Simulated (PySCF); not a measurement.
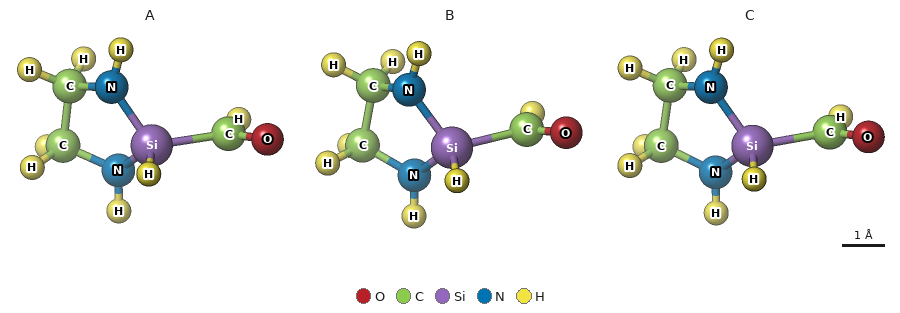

3 geometries from one relaxation of C3H8N2OSi, in shuffled order. The picture is a ball-and-stick view, seen at a tilt.

The start comes from GFN2-xTB. Its atoms were then displaced at random by about 0.01 Å.

Level of theory: PySCF 2.14.0, density-fitted response routines, PBE0-D3(BJ)/def2-SVP geometry optimisation, gas phase. 

### Put them in the order of the run, from the start to the converged end.

A, C, B. They are steps 0, 2, 7, at +18.6 kJ/mol, +5.35 kJ/mol relative to the last. The largest move after the best rigid fit is that of an H atom, 0.25 Å. Largest moves by element: H 0.25 Å, O 0.18 Å, N 0.18 Å, C 0.11 Å, Si 0.07 Å. Near-neighbour distances that change, for instance: N–Si 1.695 → 1.734 Å, C–O 1.238 → 1.208 Å, C–N 1.477 → 1.454 Å, H–N 0.992 → 1.012 Å. Bond angles that change, for instance: N–Si–H 107.8° → 114.8°, Si–N–H 129.4° → 125.3°, C–N–H 112.4° → 115.9°. Over 7 geometry steps the energy falls by 18.6 kJ/mol. The run took 3.2 min on 1 thread of Intel(R) Xeon(R) Processor @ 2.50GHz, on a shared host.
